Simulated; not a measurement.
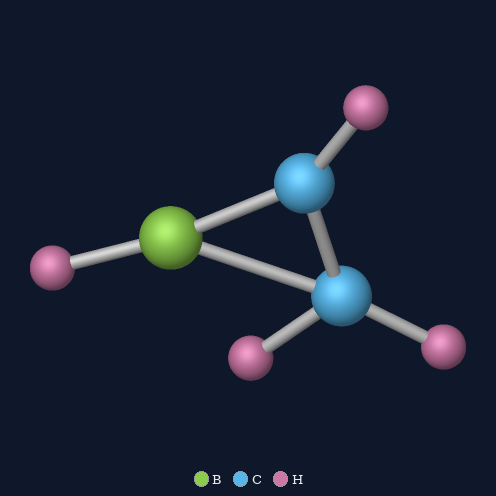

State: charge +1, singlet. The geometry was computed by an optimisation with PBE0-D4/def2-TZVP. No frequency run is at hand to confirm it as a minimum. Method: RKS PBE0-D4/def2-TZVPP.

### Give the dispersion correction at this level.

−5.2 kJ/mol.

### Estimate the HOMO–LUMO gap.

8.84 eV.

### Give the HOMO energy (Kohn–Sham orbital) at this level.

−16.87 eV.

The PBE0-D4/def2-TZVPP run behind this (7 atoms in its input) took 1.4 s (wall time) on 2 threads of Arm Neoverse V1. The host was shared with other jobs. The program was a development build.
